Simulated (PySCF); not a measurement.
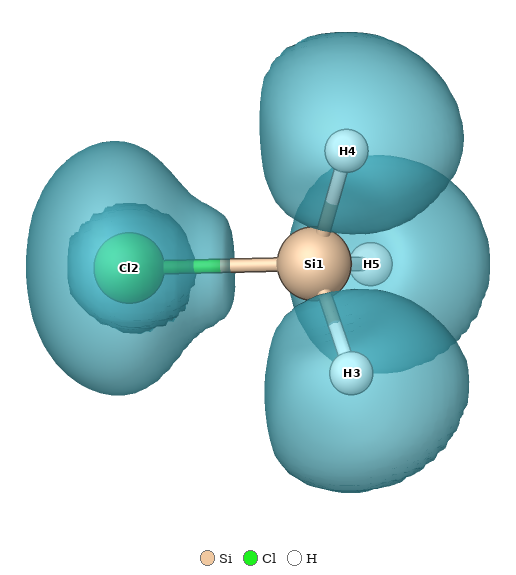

Figure 1: ClH$_{3}$Si (chlorosilane). Isosurface of the electron localisation function at 0.75 (cyan), seen at a tilt. Core shells and regions of very low density are left out.

Geometry: GFN2-xTB.

The calculation used PBE0/pcSseg-1, SCF density, gas phase, non-relativistic (PySCF).

```xyz
5

Si   -0.1267    0.0052   -0.0112
Cl    1.8787   -0.0685    0.1047
H    -0.5619   -0.9656   -1.0090
H    -0.5111    1.3567   -0.4031
H    -0.6704   -0.3250    1.3014
```

**Identify the bonds, lone pairs and shells in this picture.**

The surface consists of three regions around hydrogen nuclei and one region on Cl in which the atom's valence shell and bonds are merged.

Values along some short contacts:
Si–Cl (2.01 Å): the ELF peaks at about 0.90 between the atoms: a polar covalent bond. Si–H (1.46 Å): the ELF climbs to about 1 towards the hydrogen, as it does in any bond to H.

Cost: the PBE0/pcSseg-1 NMR shielding run behind this (5 atoms in its input) needed 5.9 s of wall time on one thread of Arm Neoverse N1, with a peak memory of 0.29 GiB. The host was shared with other jobs.
